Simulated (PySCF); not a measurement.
# C$_{7}$H$_{14}$O$_{2}$Si: what the fields show

The calculation's input:

```
{"job": {"kind": "nmr", "xc": "PBE0", "basis": "pcSseg-1"}, "charge": 0, "multiplicity": 1}
C     -2.468584     0.727527     0.411565
C     -1.879335    -0.489407    -0.301666
C     -2.681187    -0.848257    -1.546975
O     -0.544157    -0.255060    -0.737316
C      0.398377    -0.203037     0.276692
C      0.924270     1.096444     0.769178
C      1.808818     0.210367    -0.094397
Si     3.325783    -0.716008     0.562543
C      2.052328     0.632260    -1.469166
O      3.083680     0.360201    -2.035466
H     -2.457655     1.586962    -0.254623
H     -3.494662     0.522035     0.703955
H     -1.892907     0.967158     1.302551
H     -1.875644    -1.346298     0.394278
H     -2.224756    -1.697529    -2.048049
H     -2.687226    -0.005916    -2.233345
H     -3.702925    -1.098903    -1.276434
H      0.312006    -1.021222     0.993642
H      0.543166     1.997373     0.309779
H      1.188913     1.197695     1.810578
H      3.531387    -1.927502    -0.221038
H      3.004711    -1.072940     1.952479
H      4.467552     0.190496     0.539719
H      1.256312     1.213323    -1.967464
```

Run with:

```sh
OMP_NUM_THREADS=1 python probes_run.py task.json out
```

Geometry: GFN2-xTB.

Theory: PBE0/pcSseg-1, SCF density, gas phase, non-relativistic in PySCF 2.14.0.

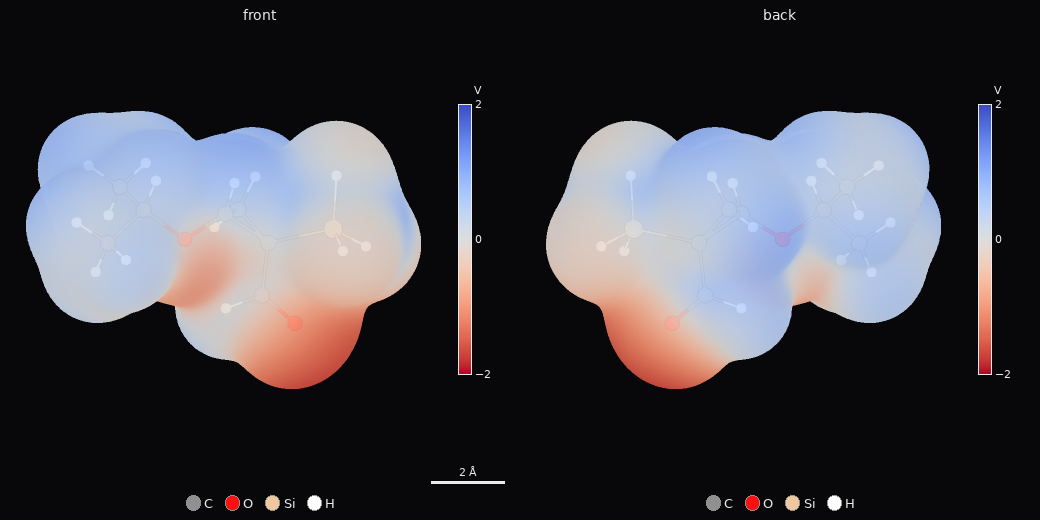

Figure 1. The molecular electrostatic potential painted on the density surface at 0.001 e/bohr³, seen from the front and from behind; the colour scale runs from red (negative) to blue (positive).

Question: Which sites attract a positive test charge, and which a negative one?

Answer: A positive charge is drawn to the negative regions and a negative charge to the positive ones. The most negative region (about −1.6 V) lies over O10, the most positive (about +0.8 V) over H18, H19 and H20. O10 is a likely acceptor of a hydrogen bond.

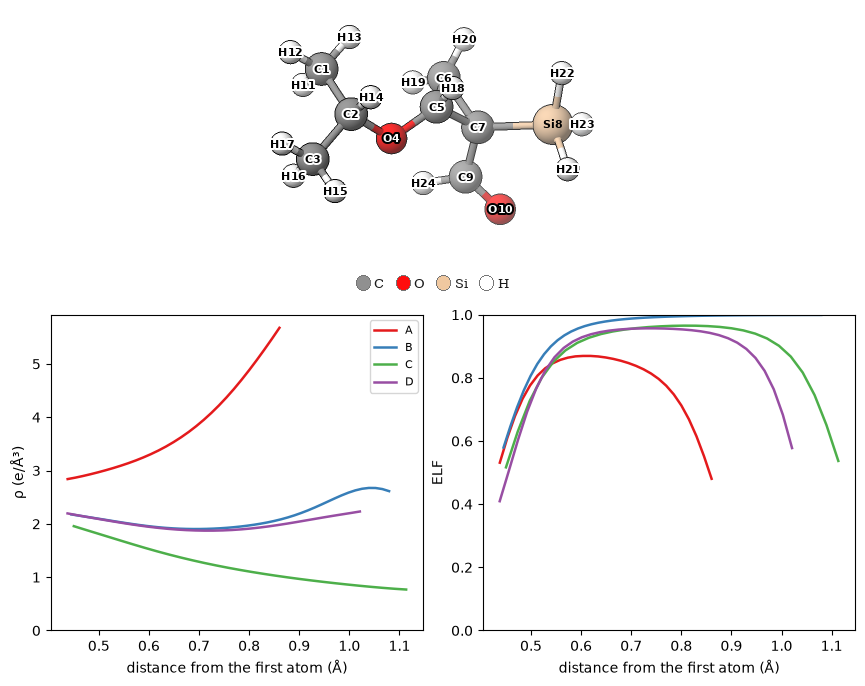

Figure 2. Electron density and electron localisation function along straight lines between neighbouring atoms. The curves leave out the atomic cores. The structure is drawn too.

Question: Which curve belongs to which contact (C–C, C–H, C–O and C–Si)? The first atom named is at distance zero.

Answer: Curve A: C–O (1.21 Å): ρ at the midpoint is about 3.3 e/Å³; the ELF peaks at about 0.85 between the atoms; a multiple bond. Curve B: C–H (1.08 Å): ρ at the midpoint is about 2 e/Å³; the ELF climbs to about 1 towards the hydrogen, as it does in any bond to H; a covalent bond by its length. Curve C: C–Si (1.89 Å): ρ is about 0.91 e/Å³ halfway; the ELF peaks at about 0.95 between the atoms: localised, covalent bonding. Curve D: C–C (1.46 Å): ρ is about 1.9 e/Å³ halfway; the ELF peaks at about 0.95 between the atoms; localised, covalent bonding.

Timing: the PBE0/pcSseg-1 NMR shielding run behind this (24 atoms in its input) took 66 s of wall time on one thread of Arm Neoverse V2, with a peak memory of 1.2 GiB. The host was shared, so the time is rough.
